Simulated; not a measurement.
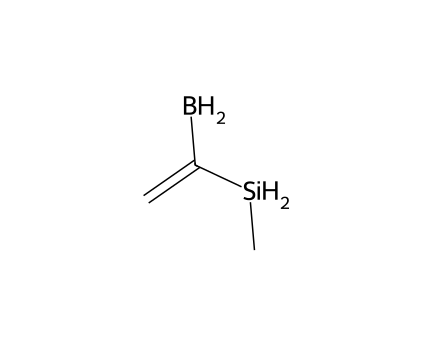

2D structure.

Give its SMILES.

Answer. BC(=C)[SiH2]C

What is the molecular formula?

Answer. C3H9BSi.

An optimisation with PBE0-D4/def2-TZVP gave a structure of which point group?

Answer. C1. Other conformers may differ.

The parts below concern this one geometry. Atoms keep their numbers from picture to picture. The geometry was computed by an optimisation with PBE0-D4/def2-TZVP.

**Geometry**

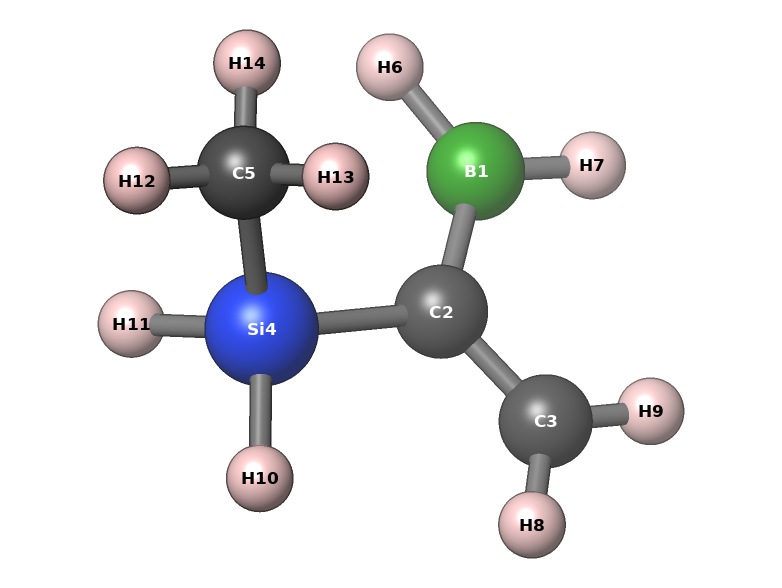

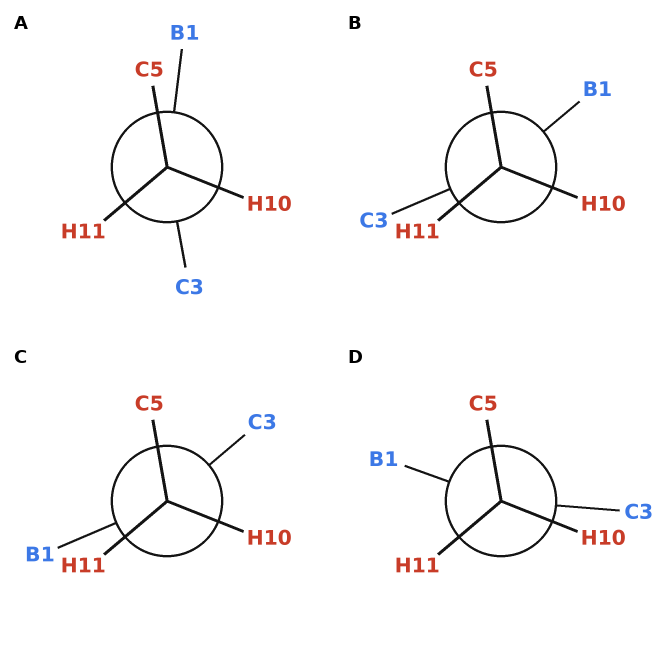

Distant atoms are faded towards the background colour. Bonds that would overlap in a projection are set slightly apart.

Which Newman projection shows the view along Si4–C2, with Si4 in front?

Answer. D. The torsion angle C5–Si4–C2–C3 is 120°, anticlinal.

**Vibrations**

Harmonic vibrations computed with RKS PBE0-D4/def2-TZVP at a stationary point of the same level.

List the wavenumbers.

Answer. 36 modes: 62, 137, 155, 164, 231, 330, 366, 499, 588, 620, 692, 710, 771, 882, 883, 908, 947, 982, 1020, 1060, 1193, 1274, 1280, 1445, 1450, 1452, 1637, 2191, 2201, 2560, 2637, 3051, 3103, 3137, 3138, 3185 cm⁻¹.

**Electronic properties**

Method: RKS HSE06 (plane-wave form)-D4/def2-TZVPP.

Computed properties:

- HOMO energy (Kohn–Sham orbital): −7.85 eV
- LUMO energy (Kohn–Sham orbital): −2.58 eV
- HOMO–LUMO gap: 5.27 eV
- dispersion correction: −22.8 kJ/mol

**Dipole moment**

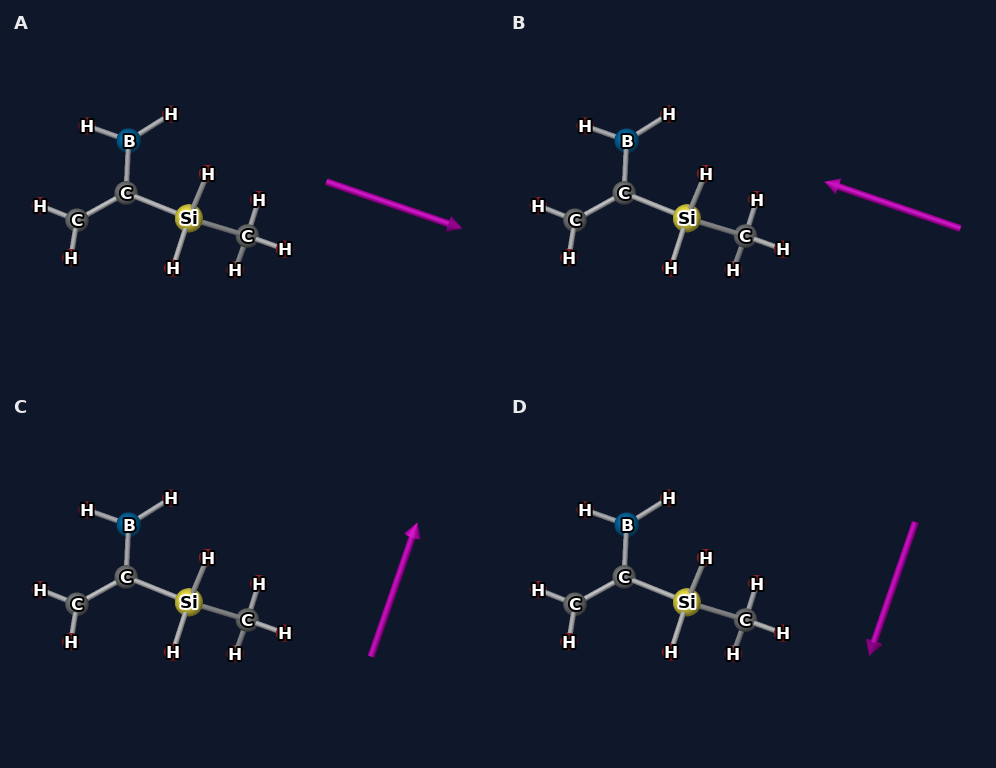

The same molecule four times, each with an arrow. Method: RKS r2SCAN-D4/def2-TZVPP.

Which arrow points along the dipole moment, from the negative to the positive end?

Answer. D. The dipole moment is 1.05 D.

Cost: 4 timed runs behind this (inputs of 14 atoms) took 6.5 s to 5.9 min of wall time each, on 4 threads (processor not recorded). Of these: r2SCAN-D4/def2-TZVPP single point, 9 s; PBE0-D4/def2-TZVP relaxation, 48 s; PBE0-D4/def2-TZVP vibrational analysis, 5.9 min. Each time covers all that its run computed. The program was a development build.
